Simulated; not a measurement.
# Geometry relaxation of Ga4SbAs3 (part 1 of 2)

Ga4SbAs3 (Cm, 8 atoms in the cell), computed with DFT, r2SCAN, plane waves, PAW, no spin polarisation.

The structure was built on a prototype by a generator; it need not be a known phase. The geometry comes from this level: PBE. Figures and captions count atoms from 1; the log counts them from 0 in places.

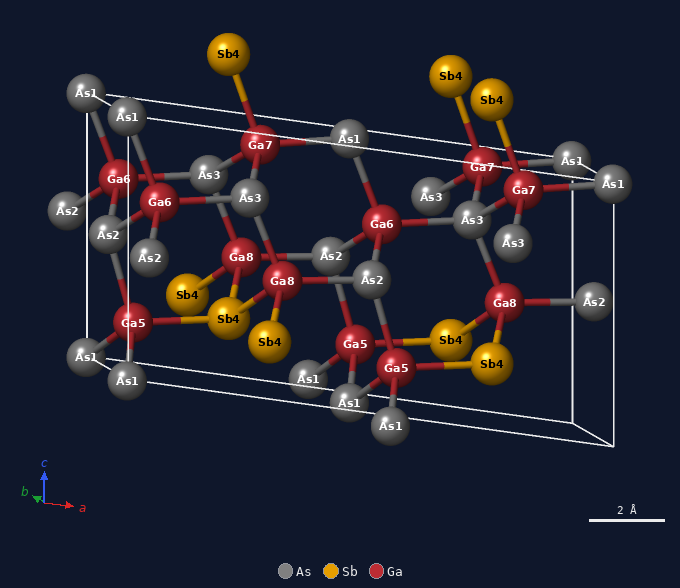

The structure as given in the input (ball-and-stick view of the cell 2 times as large as that of the calculation, set on its symmetry axes, seen slightly off an axis; bonded neighbours outside the cell are drawn too; atoms are numbered from 1 in the order of the input). An atom can appear more than once, as a periodic image.

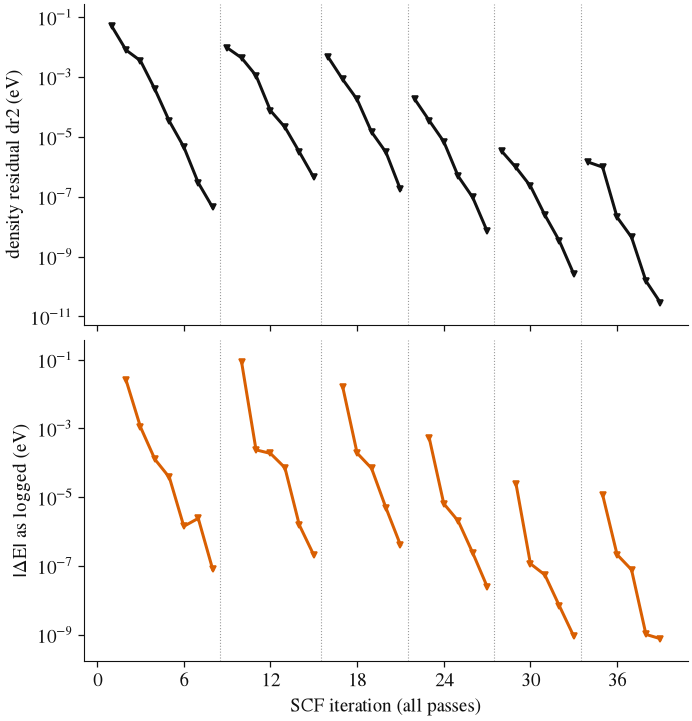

Convergence of the self-consistent field: density residual dr2 and size of the energy change against the SCF iteration. The dotted lines part the SCF passes of the relaxation: geometry steps, rejected trials and re-solves on a re-selected basis. The 6 passes take 6 to 8 iterations each, 39 in all.

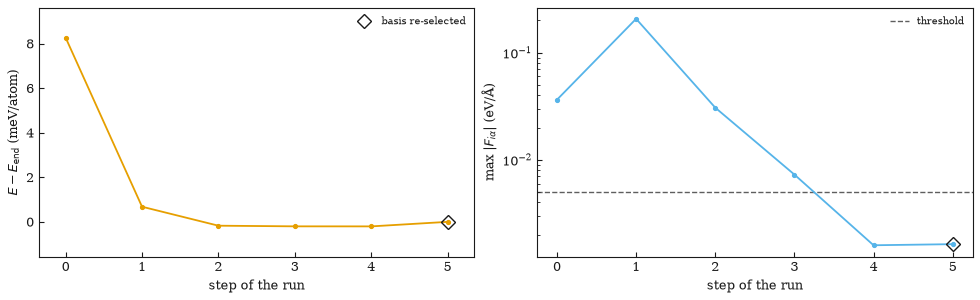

Progress of the relaxation, step by step (the first geometry is step 0 here and step 1 in the log).

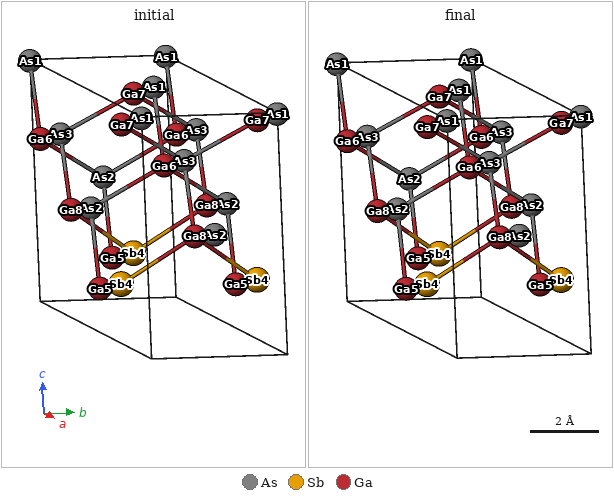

Before (left) and after (right) the relaxation, at one scale (ball-and-stick view of the cell 2 times as large as that of the calculation, set on its symmetry axes, seen slightly off an axis). No atom moves by more than 0.005 Å relative to the cell. The volume changes by −4.0 %, with a 13.746 → 13.560 Å (−1.4 %), b 4.151 → 4.095 Å (−1.3 %), c 7.186 → 7.085 Å (−1.4 %). Among the contacts that change: Sb4–Ga8 2.621 → 2.585 Å, As3–Ga6 2.511 → 2.475 Å, As3–Ga7 2.501 → 2.466 Å, Sb4–Ga5 2.664 → 2.628 Å. The space group stays Cm (No. 8). The energy falls by 8.5 meV per atom in 4 geometry steps. Largest force component: 0.036 eV/Å at the start, 0.0016 eV/Å at the end. The pressure goes from −2.48 to −0.01 GPa. A last SCF at the same geometry on a re-selected plane-wave basis shifts the energy by +0.2 meV per atom. (Atoms are counted from 1 in the order of the input.)

These pictures come from the run below.

Input file:
```yaml
crystal:
  lattice:
    - [6.8731269754, -2.075330906, -0.003695348]
    - [6.8731269754, 2.075330906, -0.003695348]
    - [-1.2534601856, 0.0, 7.0753890735]
  atoms:
    - { symbol: As, position: [0.0018117069, 0.0018117069, 0.0060500236] }
    - { symbol: As, position: [0.4982667362, 0.4982667362, 0.4950825634] }
    - { symbol: As, position: [0.7494513028, 0.7494513028, 0.249267855] }
    - { symbol: Sb, position: [0.2505582401, 0.2505582401, 0.7501540704] }
    - { symbol: Ga, position: [0.4473644716, 0.4473644716, 0.8156059417] }
    - { symbol: Ga, position: [0.9349513878, 0.9349513878, 0.3128841431] }
    - { symbol: Ga, position: [0.1855352026, 0.1855352026, 0.0753533484] }
    - { symbol: Ga, position: [0.6820609521, 0.6820609521, 0.5456020544] }
kpoints:
  mp_grid: { grid: [6, 6, 4] }
hamiltonian:
  xc: r2scan
scf:
  occupations: { method: fermi_dirac, width: 0.02 }
relax:
  f_tol: 0.005
  cell: {}
```

Launched with:
```bash
dft run input.yaml --threads 4 --pin off --max-ram 6451MiB --backend cpu --events-out ev --progress --plain --runs-dir out
```

The program's output:
```
Engine: dft, aarch64-unknown-linux-gnu
Pseudopotentials: kind: paw
Pseudopotential: As, paw, valence charge 15, recommended cutoff 500 eV (meta_gga), As.paw
Pseudopotential: Sb, paw, valence charge 15, recommended cutoff 500 eV (meta_gga), Sb.paw
Pseudopotential: Ga, paw, valence charge 13, recommended cutoff 500 eV (meta_gga), Ga.paw
Functional definition: r2SCAN
  parameter k0 = 0.174
  parameter k1 = 0.065
  parameter a1 = 4.9479
  exchange = r2scan_x(k0 = k0, k1 = k1, a1 = a1)
  correlation = r2scan_c
Crystal: 8 atoms, lattice volume = 201.828 Å³
Basis set: ecut = 500 eV, 5065 PW (Γ), exchange–correlation on 216×216×216 points (64 copies of the dense FFT grid, shifted against one another)
Bands: 68, of which v1, the nominal top of the filled ones, is band 56 counted from 1 (55 counted from 0)
Symmetry: 2 space group operations
Space group: Cm (ITA 8), of the structure as read, at distance tolerance 5.9e-5 Å
k-points: 47 of 144 (time reversal used)
Non-local potential: As, projectors of the file, l = 0: 2, l = 1: 2, l = 2: 3, l = 3: 1
Non-local potential: Sb, projectors of the file, l = 0: 2, l = 1: 2, l = 2: 2, l = 3: 2
Non-local potential: Ga, projectors of the file, l = 0: 2, l = 1: 2, l = 2: 3, l = 3: 1
PAW form: soft (Blöchl's): semilocal exchange-correlation on the pseudo side does not see the compensation charge
PAW frozen core: As, regenerated for the run's functional (the file was generated under x = pbe(κ = 0.804, μ = 0.2195149727645171), c = pbe(β = 0.06672455060314922))
PAW frozen core: Sb, regenerated for the run's functional (the file was generated under x = pbe(κ = 0.804, μ = 0.2195149727645171), c = pbe(β = 0.06672455060314922))
PAW frozen core: Ga, regenerated for the run's functional (the file was generated under x = pbe(κ = 0.804, μ = 0.2195149727645171), c = pbe(β = 0.06672455060314922))
PAW one-centre angular grid: As, 590 points (default); XC on 160 Gauss nodes
PAW one-centre angular grid: Sb, 590 points (default); XC on 160 Gauss nodes
PAW one-centre angular grid: Ga, 590 points (default); XC on 160 Gauss nodes
Initial density: superposition of atomic densities (neutral atoms: chi_scale 0, normalization atom), corrected by the library's trained network
Initial wavefunctions: pseudopotential atomic-orbital guess
Functional: x = r2scan, c = r2scan; τ floored in thin density (d = 2e-4 eV/Å³)
SCF iter   1: F=—  HF=-36256.835426 eV  |F-HF|=—  |Δ(HF+E_count)|=         —  Δρ=7.88e-3  dr2=5.02e-2  dr2_τ=1.34e-2  ethr=1.77e-3  ⟨swp⟩=6.1  Hψ=11834  notcnv=0  defer=2
preconditioner: auto → Kerker (q_TF=auto, 2.473 Å⁻¹)  [metal: Δε(μ)=0.030 eV  Ē_g=15.003 eV  σ=0.020 eV  W_gap=0.36  n_scr=54 (ndim 8)  ℏωp=22.2 eV  f_vac=0.101  D(μ)=0.31/eV (n_scr^D=0)]
SCF iter   2: F=—  HF=-36256.860733 eV  |F-HF|=—  |Δ(HF+E_count)|=   2.53e-2  Δρ=2.35e-3  dr2=7.87e-3  dr2_τ=1.57e-4  ethr=4.48e-5  ⟨swp⟩=3.0  Hψ=6859  notcnv=0  defer=295
preconditioner: auto → Resta (q_TF=auto, 2.473 Å⁻¹)  ε∞=3.2  [insulator: Δε(μ)=0.075 eV  Ē_g=14.858 eV  σ=0.020 eV  W_gap=0.74  n_scr=54 (ndim 8)  ℏωp=22.2 eV  f_vac=0.099  D(μ)=0.16/eV (n_scr^D=0)  ε∞_Penn≈3.2]
SCF iter   3: F=—  HF=-36256.859645 eV  |F-HF|=—  |Δ(HF+E_count)|=   1.09e-3  Δρ=1.82e-3  dr2=3.46e-3  dr2_τ=2.19e-5  ethr=7.03e-6  ⟨swp⟩=2.0  Hψ=4860  notcnv=0  defer=154
automatic band count: iteration 3 solves 65 bands in place of 68: the levels show a gap, and the empty bands left out lie too high to hold charge; the band table lists the bands solved (type scf.n_extra_bands for more)
SCF iter   4: F=—  HF=-36256.859770 eV  |F-HF|=—  |Δ(HF+E_count)|=   1.25e-4  Δρ=5.22e-4  dr2=3.85e-4  dr2_τ=4.04e-6  ethr=3.09e-6  ⟨swp⟩=2.1  Hψ=5129  notcnv=0  defer=154
SCF iter   5: F=—  HF=-36256.859732 eV  |F-HF|=—  |Δ(HF+E_count)|=   3.74e-5  Δρ=1.23e-4  dr2=3.31e-5  dr2_τ=4.40e-7  ethr=3.43e-7  ⟨swp⟩=2.0  Hψ=5534  notcnv=0  defer=154
SCF iter   6: F=—  HF=-36256.859734 eV  |F-HF|=—  |Δ(HF+E_count)|=   1.41e-6  Δρ=3.69e-5  dr2=4.58e-6  dr2_τ=5.12e-8  ethr=2.96e-8  ⟨swp⟩=2.0  Hψ=4491  notcnv=0  defer=154
SCF iter   7: F=—  HF=-36256.859736 eV  |F-HF|=—  |Δ(HF+E_count)|=   2.40e-6  Δρ=8.72e-6  dr2=2.92e-7  dr2_τ=2.20e-9  ethr=4.09e-9  ⟨swp⟩=3.0  Hψ=5534  notcnv=0  defer=154
SCF iter   8: F=-36256.859736 eV  HF=-36256.859736 eV  |F-HF|=6.02e-8  |Δ(HF+E_count)|=   7.90e-8  Δρ=4.63e-6  dr2=4.36e-8  dr2_τ=4.35e-10  ethr=8.93e-11  ⟨swp⟩=5.0  Hψ=11476  notcnv=0
SCF 1 converged in 8 iterations: F = -36256.859736 eV  dr2 = 4.36e-8
  greatest PAW one-centre occupation: 0.999 electrons in one spin orbital (limit 2), on the As atom at site 2 (counted from 0), in its partial waves of l = 2
relax step   1: F+E_penalty+E_count = -36256.85973602 eV  Δ(F+E_penalty+E_count) = +0.000e0 eV  max|allowed force component| = 3.636e-2 eV/Å  Δτ_max = 0.0000 Å  P = -2.484 GPa  Ω = 201.828 Å³  (8 SCF iters, dr2 threshold 1.00e-7 eV, accepted)
Crystal: 8 atoms, lattice volume = 192.447 Å³
Basis set: ecut = 500 eV, 4911 PW (Γ), exchange–correlation on 216×216×216 points (64 copies of the dense FFT grid, shifted against one another)
Initial density: handed on by an earlier stage of this run
Initial wavefunctions: those handed on with the density
iter 1 solved again at ethr=8.28e-6 eV; its pass at ethr=3.10e-3 eV (dr2=9.27e-3 eV) is discarded
SCF iter   1: F=—  HF=-36256.835149 eV  |F-HF|=—  |Δ(HF+E_count)|=         —  Δρ=2.29e-3  dr2=9.40e-3  dr2_τ=2.68e-2  ethr=8.28e-6  ⟨swp⟩=2.9  Hψ=13943  notcnv=0
automatic band count: iteration 1 solves 65 bands in place of 68: the levels show a gap, and the empty bands left out lie too high to hold charge; the band table lists the bands solved (type scf.n_extra_bands for more)
preconditioner: auto → Resta (q_TF=auto, 2.493 Å⁻¹)  ε∞=3.5  [insulator: Δε(μ)=0.337 eV  Ē_g=14.504 eV  σ=0.020 eV  W_gap=1.00  n_scr=54 (ndim 8)  ℏωp=22.7 eV  f_vac=0.071  D(μ)=0.00/eV (n_scr^D=0)  ε∞_Penn≈3.5]
SCF iter   2: F=—  HF=-36256.920079 eV  |F-HF|=—  |Δ(HF+E_count)|=   8.49e-2  Δρ=1.52e-3  dr2=4.31e-3  dr2_τ=2.87e-5  ethr=8.28e-6  ⟨swp⟩=3.3  Hψ=5624  notcnv=0
SCF iter   3: F=—  HF=-36256.920314 eV  |F-HF|=—  |Δ(HF+E_count)|=   2.36e-4  Δρ=7.01e-4  dr2=1.11e-3  dr2_τ=9.79e-6  ethr=3.84e-6  ⟨swp⟩=2.7  Hψ=4813  notcnv=0
SCF iter   4: F=—  HF=-36256.920500 eV  |F-HF|=—  |Δ(HF+E_count)|=   1.86e-4  Δρ=2.91e-4  dr2=7.48e-5  dr2_τ=1.67e-6  ethr=9.95e-7  ⟨swp⟩=2.0  Hψ=5641  notcnv=0
SCF iter   5: F=—  HF=-36256.920429 eV  |F-HF|=—  |Δ(HF+E_count)|=   7.15e-5  Δρ=1.02e-4  dr2=2.10e-5  dr2_τ=1.80e-7  ethr=6.68e-8  ⟨swp⟩=2.0  Hψ=5687  notcnv=0
SCF iter   6: F=—  HF=-36256.920430 eV  |F-HF|=—  |Δ(HF+E_count)|=   1.53e-6  Δρ=3.97e-5  dr2=3.11e-6  dr2_τ=1.99e-8  ethr=1.87e-8  ⟨swp⟩=2.0  Hψ=4747  notcnv=0
SCF iter   7: F=-36256.920430 eV  HF=-36256.920430 eV  |F-HF|=3.89e-7  |Δ(HF+E_count)|=   2.05e-7  Δρ=1.41e-5  dr2=4.39e-7  dr2_τ=2.06e-9  ethr=7.14e-10  ⟨swp⟩=4.5  Hψ=11189  notcnv=0
SCF 2 converged in 7 iterations: F = -36256.920430 eV  dr2 = 4.39e-7
relax step   2: F+E_penalty+E_count = -36256.92042986 eV  Δ(F+E_penalty+E_count) = -6.069e-2 eV  max|allowed force component| = 2.070e-1 eV/Å  Δτ_max = 0.0200 Å  P = +0.474 GPa  Ω = 192.447 Å³  energy of the carried Pulay correction = +2.092e-3 eV  (7 SCF iters, dr2 threshold 8.00e-7 eV, accepted)
Crystal: 8 atoms, lattice volume = 193.692 Å³
Basis set: ecut = 500 eV, 4929 PW (Γ), exchange–correlation on 216×216×216 points (64 copies of the dense FFT grid, shifted against one another)
iter 1 solved again at ethr=4.03e-6 eV; its pass at ethr=3.10e-3 eV (dr2=4.52e-3 eV) is discarded
SCF iter   1: F=—  HF=-36256.910840 eV  |F-HF|=—  |Δ(HF+E_count)|=         —  Δρ=2.06e-3  dr2=4.53e-3  dr2_τ=8.29e-3  ethr=4.03e-6  ⟨swp⟩=2.9  Hψ=13576  notcnv=0
automatic band count: iteration 1 solves 65 bands in place of 68: the levels show a gap, and the empty bands left out lie too high to hold charge; the band table lists the bands solved (type scf.n_extra_bands for more)
preconditioner: auto → Resta (q_TF=auto, 2.490 Å⁻¹)  ε∞=3.5  [insulator: Δε(μ)=0.300 eV  Ē_g=14.452 eV  σ=0.020 eV  W_gap=1.00  n_scr=54 (ndim 8)  ℏωp=22.6 eV  f_vac=0.086  D(μ)=0.00/eV (n_scr^D=0)  ε∞_Penn≈3.5]
SCF iter   2: F=—  HF=-36256.926993 eV  |F-HF|=—  |Δ(HF+E_count)|=   1.62e-2  Δρ=1.13e-3  dr2=8.26e-4  dr2_τ=9.26e-6  ethr=4.03e-6  ⟨swp⟩=3.1  Hψ=5302  notcnv=0
SCF iter   3: F=—  HF=-36256.927183 eV  |F-HF|=—  |Δ(HF+E_count)|=   1.90e-4  Δρ=4.30e-4  dr2=1.77e-4  dr2_τ=1.29e-6  ethr=7.37e-7  ⟨swp⟩=2.7  Hψ=4738  notcnv=0
SCF iter   4: F=—  HF=-36256.927252 eV  |F-HF|=—  |Δ(HF+E_count)|=   6.85e-5  Δρ=8.32e-5  dr2=1.45e-5  dr2_τ=1.14e-7  ethr=1.58e-7  ⟨swp⟩=2.0  Hψ=4747  notcnv=0
SCF iter   5: F=—  HF=-36256.927247 eV  |F-HF|=—  |Δ(HF+E_count)|=   4.81e-6  Δρ=3.85e-5  dr2=3.03e-6  dr2_τ=3.21e-8  ethr=1.29e-8  ⟨swp⟩=2.0  Hψ=5191  notcnv=0
SCF iter   6: F=-36256.927247 eV  HF=-36256.927247 eV  |F-HF|=1.27e-7  |Δ(HF+E_count)|=   4.05e-7  Δρ=8.06e-6  dr2=1.74e-7  dr2_τ=3.10e-9  ethr=7.14e-10  ⟨swp⟩=5.0  Hψ=10704  notcnv=0
SCF 3 converged in 6 iterations: F = -36256.927247 eV  dr2 = 1.74e-7
relax step   3: F+E_penalty+E_count = -36256.92724735 eV  Δ(F+E_penalty+E_count) = -6.817e-3 eV  max|allowed force component| = 3.068e-2 eV/Å  Δτ_max = 0.0253 Å  P = -0.013 GPa  Ω = 193.692 Å³  energy of the carried Pulay correction = +1.808e-3 eV  (6 SCF iters, dr2 threshold 8.00e-7 eV, accepted)
Crystal: 8 atoms, lattice volume = 193.711 Å³
iter 1 solved again at ethr=1.60e-7 eV; its pass at ethr=3.10e-3 eV (dr2=1.80e-4 eV) is discarded
```

Time and hardware: the r2SCAN relaxation behind this (8 atoms in its input) took 2.9 min (wall time) on 4 threads of Arm Neoverse V1, with a peak memory of 1.5 GiB. The host was shared, so the time is rough. The program was a development build.
